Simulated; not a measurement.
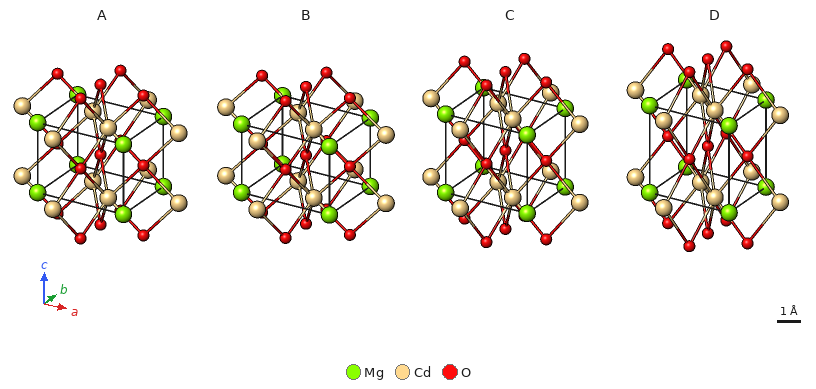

4 geometries from one relaxation of crystalline MgCd2O3 (a generated structure, set up in P6/mmm) (coarse preliminary run), in shuffled order. A ball-and-stick model of the cell of the calculation, seen slightly off an axis.

The calculation used DFT PBE, scalar-relativistic, plane waves, PAW. Settings: plane-wave cutoff 420 eV; k-point mesh 6 × 6 × 4; occupations gaussian; smearing width 0.1 eV; collinear spin; cell and atoms relaxed; force threshold 0.04 eV/Å; at most 70 steps.

Question: Put them in the order of the run, from the start to the converged end.

Answer: D, C, A, B. They are steps 0, 2, 4, 10, at +512 meV per atom, +215 meV per atom, +19.4 meV per atom relative to the last. No atom moves by more than 0.005 Å relative to the cell. Cell: a = b 5.249 → 5.805 Å (+10.6 %), c 3.944 → 3.100 Å (−21.4 %). Volume −3.9 %. Among the contacts that change: Cd–O 2.487 → 2.283 Å. Bond angles that change, for instance: O–Cd–O 104.9° → 85.5°, Cd–O–Cd 75.1° → 94.5°, Cd–O–Cd 104.9° → 85.5°. The space group stays P6/mmm (No. 191). The energy falls by 512 meV per atom in 8 accepted moves (10 points after the start). All forces vanish by symmetry, so only the cell relaxes. The pressure goes from −4.67 to 0.23 GPa. At 2 points the geometry stayed and the basis and grid were re-selected for the new cell (energy shift of 12.4 meV per atom at most each time). The program noted that the starting moments weren't kept. Cost: 71 s on 1 thread of Intel(R) Xeon(R) 6975P-C (Granite Rapids), on a shared host, peak memory 0.58 GiB.

Limits of the set-up: the k-point mesh may be coarse for a cell with partly filled bands.
